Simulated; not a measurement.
# Band gap in an electric field: 1T-CaBr₂ bilayer, AA

Runs of 1T-CaBr₂ bilayer, AA, by r²SCAN; each point is a run of its own.

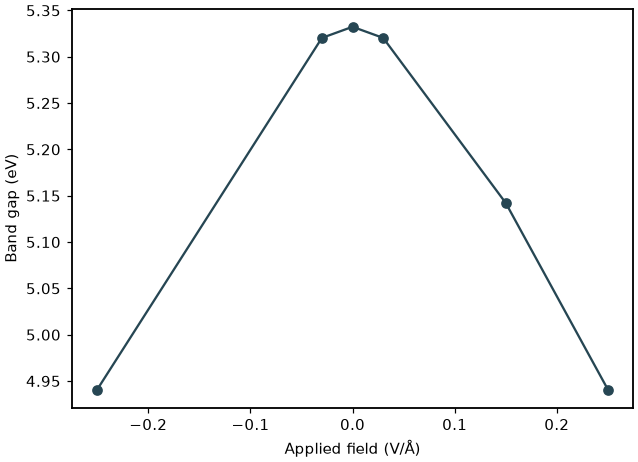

Without a field the gap is 5.33 eV; at -0.25 V/Å it is 4.94 eV.

Unless a measurement is named, the values are calculated.

Measured cost of this study's runs, whether or not they are used above (r2SCAN-D4, CaBr2, 6 atoms, k-mesh 12×12×1, cutoff 500 eV), all on 4 threads of Arm Neoverse V1, shared host:

| run | runs | wall time |
| --- | --- | --- |
| SCF, bands and DOS | 2 | 41 to 42 s each |
| SCF and bands | 4 | 33 to 35 s each |
